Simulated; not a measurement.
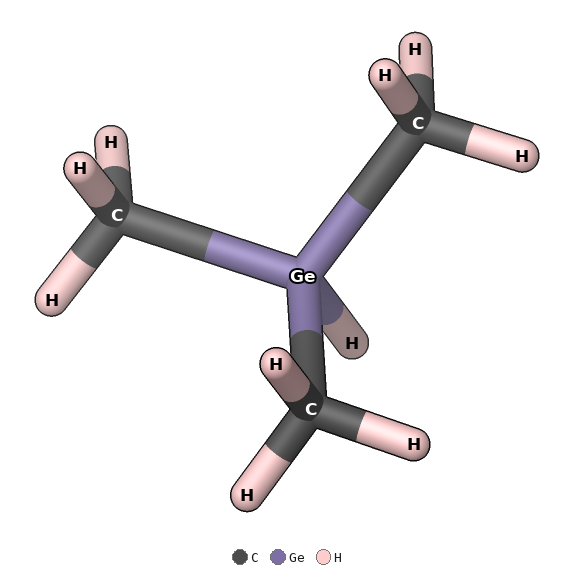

The computed structure is the end point of a PBE0-D4/def2-TZVP optimisation. Method: RKS HSE06 (plane-wave form)-D4/def2-TZVPP.

Question: What is the dispersion correction?

Answer: −19.4 kJ/mol.

Question: What is the HOMO energy (Kohn–Sham orbital)?

Answer: −7.88 eV.

Question: What is the HOMO–LUMO gap?

Answer: 8.60 eV.

Cost: a run of the calculation behind this (14 atoms in its input) took 2.9 s of wall time on 4 threads of Intel Xeon Platinum 8488C. The host was shared, and the program was a development build.
